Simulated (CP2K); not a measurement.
# SiH2OF (SMILES O[SiH]F): PM6

What is the vertical ionisation energy of SiH2OF at PM6? 

Program for the calculation: CP2K 2026.2.

1 further run of the same task is left out (it didn't finish).

### 1 The molecule

SiH2OF: 5 atoms, total charge 0, spin state doublet. SMILES: `O[SiH]F`. Geometry: relaxed at PBE0-D4/def2-TZVP. This is one conformer, not always the lowest.

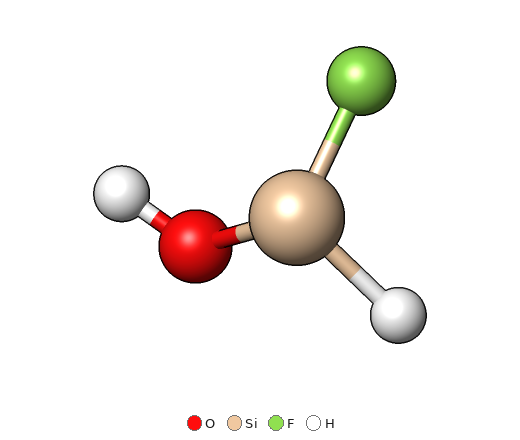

The structure, seen from a chosen angle (oxygen red, silicon light orange, fluorine green, hydrogen white).

### 2 The energy at PM6

File molecule.inp:

```
&force_eval
  method QUICKSTEP
  &dft
    multiplicity 2
    uks T
    &qs
      method PM6
      eps_default 1.0E-10
      &se
        &coulomb
          cutoff [angstrom] 50
          rc_range [angstrom] 0
        &end coulomb
        &exchange
          cutoff [angstrom] 50
          rc_range [angstrom] 0
        &end exchange
      &end se
    &end qs
    &poisson
      periodic NONE
      poisson_solver ANALYTIC
    &end poisson
    &scf
      scf_guess ATOMIC
      eps_scf 1.0E-06
      max_scf 100
      added_mos 2
      &diagonalization
        algorithm STANDARD
      &end diagonalization
      &mixing
        method DIRECT_P_MIXING
        alpha 0.4
      &end mixing
    &end scf
    &print
      &moments
        periodic F
        reference COM
        max_moment 1
      &end moments
      &mo ON
        energies T
        occupation_numbers T
        ndigits 6
        &each
          qs_scf 0
        &end each
        add_last NUMERIC
      &end mo
      &hirshfeld OFF
      &end hirshfeld
    &end print
  &end dft
  &subsys
    &cell
      abc 11.3 10.5 8.8
      periodic NONE
    &end cell
    &coord
      O      4.972650     3.984450     4.046150
      Si     5.871750     5.114750     4.815550
      F      5.794850     6.515550     4.039350
      H      4.023350     4.103950     3.984450
      H      7.276650     4.626450     4.726850
    &end coord
  &end subsys
&end force_eval
&global
  project_name molecule
  run_type ENERGY
  print_level MEDIUM
&end global
```

Run with:

```sh
$ OMP_NUM_THREADS=1 cp2k.psmp molecule.inp > molecule.out
```

The log of the run:

```text
CP2K| version string:                                       CP2K version 2026.2
[...]
 GLOBAL| Method name                                                        CP2K
[...]
 GLOBAL| Run type                                                         ENERGY
[...]
                             - Atoms:                                          5
[...]
                             - Spherical basis functions:                     19
[...]
 Number of electrons:                                                         10
[...]
     1 P_Mix/Diag. 0.40E+00    0.0     0.43703153       -28.4383049327 -2.84E+01
[...]
    19 DIIS/Diag.  0.18E-06    0.0     0.00000065       -31.7561042767 -2.83E-11
  *** SCF run converged in    19 steps ***
  Core-core repulsion energy [eV]:                            731.11598405960365
  Core Hamiltonian energy [eV]:                             -1459.64258634142220
  Two-electron integral energy [eV]:                         -271.20188196057933
  Electronic energy [eV]:                                   -1595.24352732171201
  Total energy [eV]:                                         -864.12754326210825
  Atomic reference energy [eV]:                               858.82780349020084
  Heat of formation [kcal/mol]:                              -122.21491218975376
[...]
 SE_DIPOLE| Moment [Debye]          1.06923278       0.75289083      -1.07440999
 SE_DIPOLE| Derivative [a.u.]       0.00000000       0.00000000       0.00000000
 ENERGY| Total FORCE_EVAL ( QS ) energy [hartree]            -31.756104276699837
[...]
```

Wall time 0.24 s (1 thread of Arm Neoverse V2, shared host).

### 3 The singlet cation at the same level

File mol.inp:

```
&global
 project_name mol
 run_type ENERGY
 print_level MEDIUM
&end global

&force_eval
 method Quickstep
 &dft
  charge 1
  multiplicity 1
  &qs
   method PM6
   eps_default 1.0E-10
   &se
    &coulomb
     cutoff [angstrom] 50
     rc_range [angstrom] 0
    &end coulomb
    &exchange
     cutoff [angstrom] 50
     rc_range [angstrom] 0
    &end exchange
   &end se
  &end qs
  &poisson
   periodic NONE
   poisson_solver ANALYTIC
  &end poisson
  &scf
   scf_guess ATOMIC
   eps_scf 1.0E-06
   max_scf 100
   added_mos 2
   &diagonalization
    algorithm STANDARD
   &end diagonalization
   &mixing
    method DIRECT_P_MIXING
    alpha 0.4
   &end mixing
  &end scf
  &print
   &moments
    periodic F
    reference COM
    max_moment 1
   &end moments
   &mo ON
    energies T
    occupation_numbers T
    ndigits 6
    &each
     qs_scf 0
    &end each
    add_last NUMERIC
   &end mo
   &hirshfeld OFF
   &end hirshfeld
  &end print
 &end dft
 &subsys
  &cell
   abc [angstrom] 11.3 10.5 8.8
   periodic NONE
  &end cell
  &coord
   O      4.972650     3.984450     4.046150
   Si     5.871750     5.114750     4.815550
   F      5.794850     6.515550     4.039350
   H      4.023350     4.103950     3.984450
   H      7.276650     4.626450     4.726850
  &end coord
 &end subsys
&end force_eval
```

Run with:

```sh
$ OMP_NUM_THREADS=1 cp2k.psmp -i mol.inp > mol.out 2>&1
```

The log of the run:

```text
CP2K| version string:                                       CP2K version 2026.2
[...]
 GLOBAL| Method name                                                        CP2K
[...]
 GLOBAL| Run type                                                         ENERGY
[...]
                             - Atoms:                                          5
[...]
                             - Spherical basis functions:                     19
[...]
 Number of electrons:                                                         18
[...]
     1 P_Mix/Diag. 0.40E+00    0.0     0.83430540       -27.9861551379 -2.80E+01
[...]
    16 DIIS/Diag.  0.23E-06    0.0     0.00000043       -31.4848148806 -2.81E-11
  *** SCF run converged in    16 steps ***
  Core-core repulsion energy [eV]:                            731.11598405960365
  Core Hamiltonian energy [eV]:                             -1430.42501067648459
  Two-electron integral energy [eV]:                         -314.87271350521200
  Electronic energy [eV]:                                   -1587.86136742909071
  Total energy [eV]:                                         -856.74538336948694
  Atomic reference energy [eV]:                               858.82780349020084
  Heat of formation [kcal/mol]:                                48.02175260458542
[...]
 SE_DIPOLE| Moment [Debye]          0.90871015       1.02851947      -4.76459084
 SE_DIPOLE| Derivative [a.u.]       0.00000000       0.00000000       0.00000000
 ENERGY| Total FORCE_EVAL ( QS ) energy [hartree]            -31.484814880631777
[...]
```

Wall time 0.22 s (1 thread of Arm Neoverse V2, shared host).

### 4 Results

Level: PM6.

| quantity | value |
| --- | --- |
| doublet SiH2OF: total energy | -31.75610 Eh |
| doublet SiH2OF: dipole moment | 1.69 D |
| doublet SiH2OF: HOMO energy (highest over α and β) | -7.45 eV |
| doublet SiH2OF: LUMO energy (lowest over α and β) | -1.19 eV |
| doublet SiH2OF: heat of formation | -122.2 kcal/mol |
| singlet cation: total energy | -31.48481 Eh |
| singlet cation: HOMO energy | -17.86 eV |
| singlet cation: LUMO energy | -7.31 eV |
| singlet cation: HOMO–LUMO gap | 10.55 eV |
| singlet cation: heat of formation | 48.0 kcal/mol |
| vertical ionisation energy (to the singlet cation) | 7.382 eV |

What this shows: The vertical ionisation energy comes to 7.38 eV (712 kJ/mol). Only the singlet of the ionised species was computed; a triplet could lie lower.
